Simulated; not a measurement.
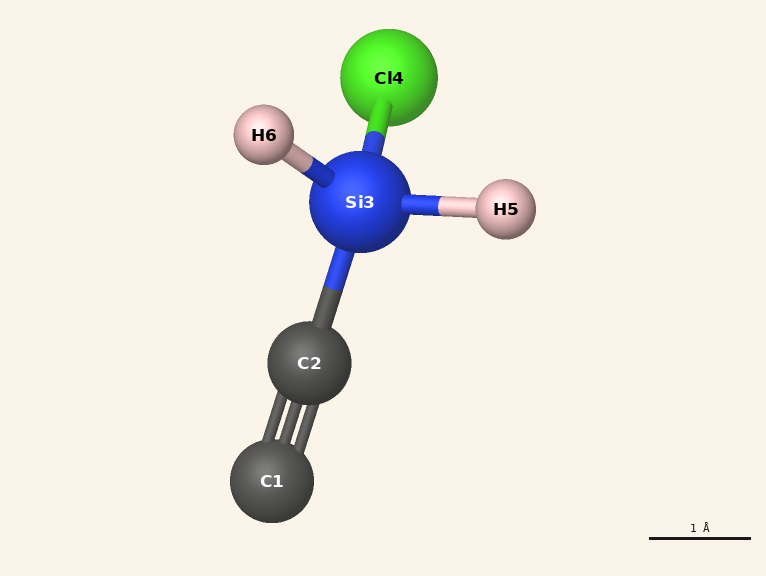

Source: calculation with the program.

The view is orthographic, and the bar gives the scale. Charge 0, doublet. Geometry: atoms displaced at random (about 0.04 Å) from a stationary point of PBE0-D4.

Write Cartesian coordinates in Å in the frame of the picture: x to the right, y up, z towards the viewer, origin at the mean of the atomic positions.

```xyz
6
C2H2ClSi
C   -0.78  -2.35  -0.56
C   -0.40  -1.18  -0.26
Si   0.10   0.42   0.23
Cl   0.39   1.66  -1.41
H    1.55   0.35   0.91
H   -0.86   1.09   1.10
```

Cost: the PBE-D4/def2-TZVPP run behind this (6 atoms in its input) took 13 s on 4 threads (processor not recorded). The program was a development build.
